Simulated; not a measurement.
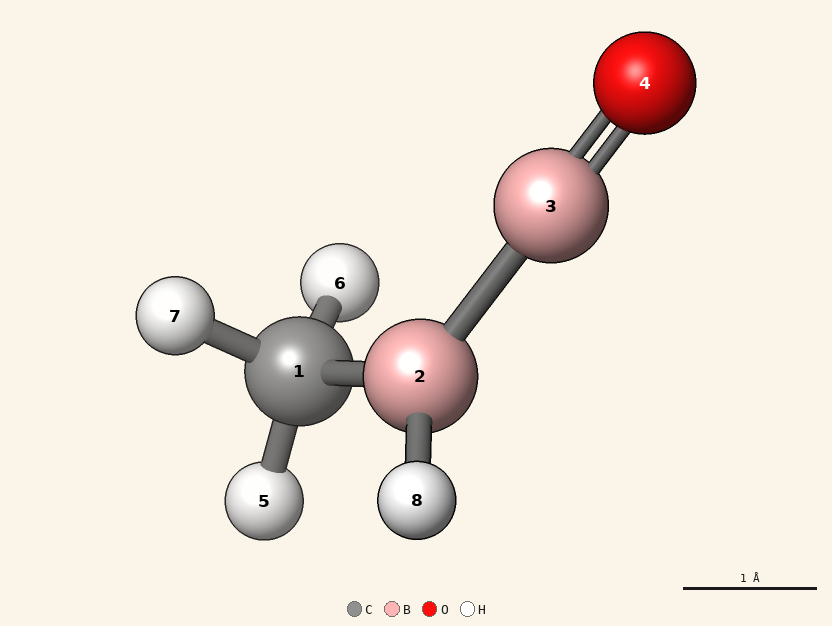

The view is orthographic, and the bar gives the scale. Computed geometry: PBE0-D4/def2-TZVP optimisation. No frequency run is at hand to confirm it as a minimum.

Write Cartesian coordinates in Å in the frame of the picture: x to the right, y up, z towards the viewer, origin at the mean of the atomic positions.

```xyz
8
CH4B2O
C   -0.68  -0.32  -0.76
B    0.24  -0.35   0.49
B    1.23   0.94   0.90
O    1.94   1.87   1.20
H   -0.94  -1.30  -1.15
H   -0.37   0.35  -1.56
H   -1.62   0.10  -0.35
H    0.21  -1.29   1.23
```

Time and hardware: the PBE0-D4/def2-TZVP relaxation behind this (8 atoms in its input) took 33 s of wall time on 2 threads of Intel Xeon at 2.6 GHz. The host was shared with other jobs. The program was a development build.
